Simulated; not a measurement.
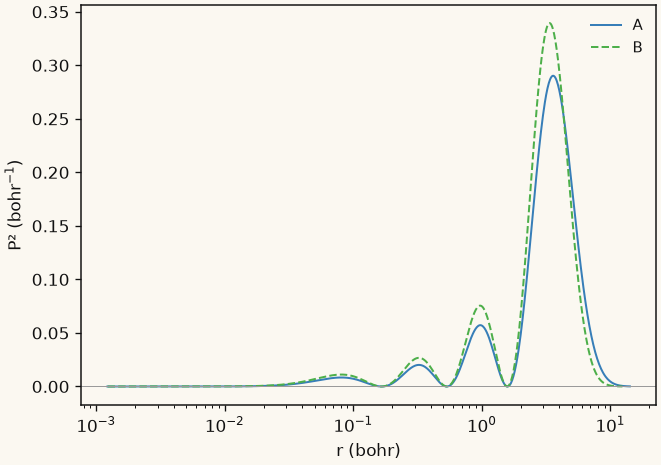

Two charge states of niobium were computed: Nb in [Kr] 4d2 5s1 5p2 (open shells shared over both j by 2j + 1); Nb⁺ in [Kr] 4d2 5s1 5p1 (open shells shared over both j by 2j + 1). Method: Dirac Kohn-Sham, PBE, spin-unpolarised, spherical densities, finite nucleus; computed with the in-house radial solver.

The plot shows P² of the 5p3/2 orbital in both runs (large components where relativistic).

### Which curve belongs to which run?

A is Nb in [Kr] 4d2 5s1 5p2 (open shells shared over both j by 2j + 1) (⟨r⟩ = 4.29 bohr, eigenvalue −2.91 eV); B is Nb⁺ in [Kr] 4d2 5s1 5p1 (open shells shared over both j by 2j + 1) (⟨r⟩ = 3.85 bohr, eigenvalue −7.81 eV). Fewer electrons screen less, so the orbital shrinks.

Cost: two timed runs behind this took 0.12 s of wall time each, on one thread (processor not recorded).
